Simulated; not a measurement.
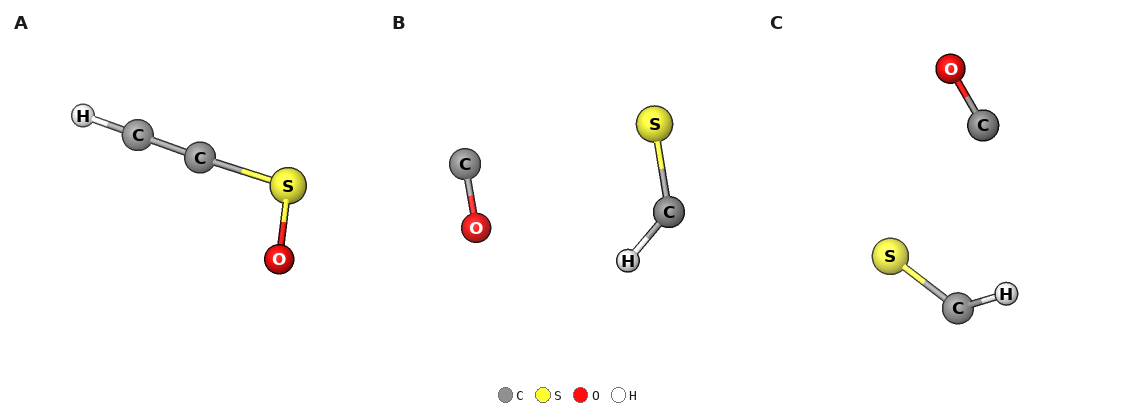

3 stationary structures of one formula. State: neutral, doublet. Geometries: PBE-D4/def2-SVP. Electronic energies: PBE-D4/def2-SVP, without zero-point energy. No frequency run is at hand to confirm each as a minimum.

Which is lowest in energy, and by how much?

Answer. B is lowest (Cs); C lies 0.2 kcal/mol above it, A lies 11.3 kcal/mol above it (Cs).

Timing: 3 timed runs behind this (inputs of 5 atoms) took 7 to 58 s of wall time each, on 2 threads of Arm Neoverse V2. The hosts were shared, and the program was a development build.
